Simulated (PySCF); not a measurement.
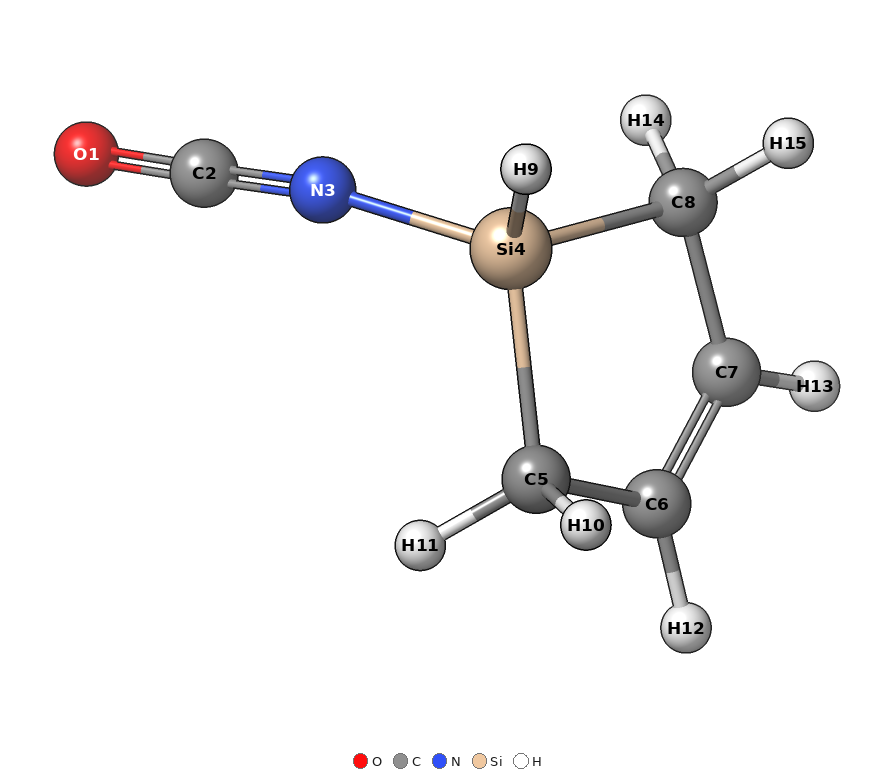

The geometry was computed by an optimisation with PBE0-D3(BJ)/def2-TZVP. No frequency run is at hand to confirm it as a minimum. Method: GIAO ωB97X-D/pcSseg-2 NMR shielding, non-relativistic, gas phase (PySCF 2.14.0), and the same with a continuum solvent (IEF-PCM, Bondi radii x 1.2, gas-phase geometry).

How do dipole (D), HOMO–LUMO gap (eV), σ(O1) (ppm), σ(N3) (ppm), σ(Si4) (ppm) change in chloroform (ε = 4.7)?

```tsv
medium	dipole (D)	HOMO–LUMO gap (eV)	σ(O1) (ppm)	σ(N3) (ppm)	σ(Si4) (ppm)
gas phase	2.61	11.22	199.1	221.8	350.9
chloroform	3.07	11.19	207.1	220.0	349.4
```

Cost: two timed runs behind this (wB97X-D/pcSseg-2 NMR shielding; inputs of 15 atoms) took 65 s of wall time each, on 2 threads of Intel Xeon Platinum 8488C. The hosts were shared, so the times are rough.
